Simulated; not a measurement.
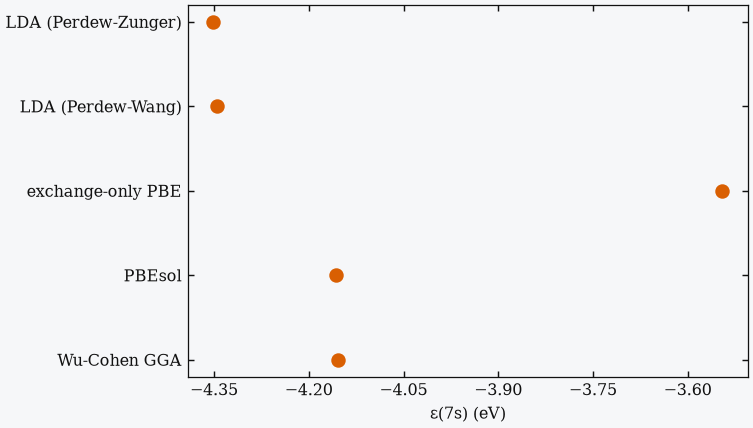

The neutral nobelium atom; electrons: [Rn] 5f14 7s2. All runs are scalar-relativistic, spin-polarised and spherical, computed with the in-house radial solver. The plot shows the eigenvalue (eV) of the 7s orbital by 5 methods.

How much do the methods differ, and in which order?

Answer. The deepest is LDA (Perdew-Zunger) (−4.35) and the shallowest exchange-only PBE (−3.55), a spread of 0.806 eV. In order (eV): LDA (Perdew-Zunger) (−4.35), LDA (Perdew-Wang) (−4.35), PBEsol (−4.16), Wu-Cohen GGA (−4.15), exchange-only PBE (−3.55). The measured ionisation energy (NIST) is 6.63 eV, and minus the eigenvalue comes closest to it for LDA (Perdew-Zunger).

Time and hardware: 5 timed runs behind this took 0.4 to 0.59 s of wall time each (median 0.44 s), on one thread (processor not recorded).
